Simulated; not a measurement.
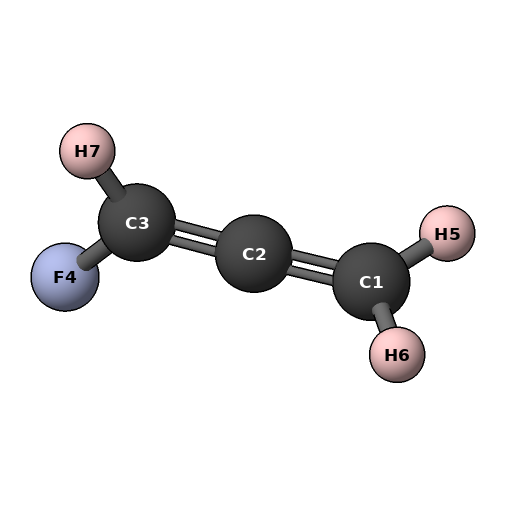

The questions are on Mulliken charges. The computed structure is the end point of a PBE0-D4/def2-TZVP optimisation. No frequency run is at hand to confirm it as a minimum. Method: RKS PBE0-D4/def2-TZVP.

Which atom carries the highest charge (most positive or least negative)?

Answer. H5, H6 (0.15 e).

And the lowest?

Answer. C1 (−0.24 e).

Give the Mulliken charges atom by atom.

```json
{"atom": "C1", "value (e)": "−0.24"}
{"atom": "C2", "value (e)": "−0.04"}
{"atom": "C3", "value (e)": "0.02"}
{"atom": "F4", "value (e)": "−0.18"}
{"atom": "H5", "value (e)": "0.15"}
{"atom": "H6", "value (e)": "0.15"}
{"atom": "H7", "value (e)": "0.13"}
```

Mulliken values depend strongly on the basis set and can even reverse the polarity of a bond.

Time and hardware: the PBE0-D4/def2-TZVP relaxation behind this (7 atoms in its input) needed 13 s (wall time) on 2 threads of Arm Neoverse V2. The host was shared with other jobs. The program was a development build.
